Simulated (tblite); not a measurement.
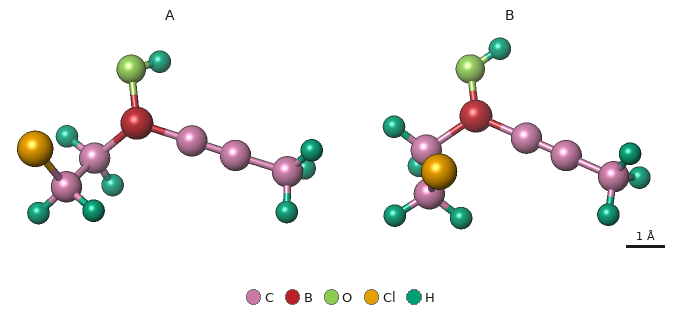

Two geometries of C5H8BClO, drawn at one scale. One is the start of a relaxation, the other its converged end. The picture is a ball-and-stick view, seen at a tilt.

Level of theory: tblite 0.8.0, GFN2-xTB geometry optimisation, gas phase. 

Which of the two is the end point?

Answer. Structure B is the relaxed one. The atom that moves furthest after the best rigid fit is the Cl atom (1.85 Å). Largest moves by element: Cl 1.85 Å, H 1.17 Å, O 0.80 Å, B 0.73 Å, C 0.64 Å. Some distances before and after: B–O 1.489 → 1.340 Å, H–O 0.995 → 0.957 Å, C–H 1.124 → 1.090 Å, C–C 1.226 → 1.206 Å. Bond angles that change, for instance: B–O–H 105.1° → 117.2°, C–B–O 113.6° → 123.0°, H–C–H 105.1° → 110.1°. After 148 geometry steps the energy has fallen by 1.188 eV. The run took 0.85 s on 1 thread of Arm Neoverse V2, with other jobs on the host.
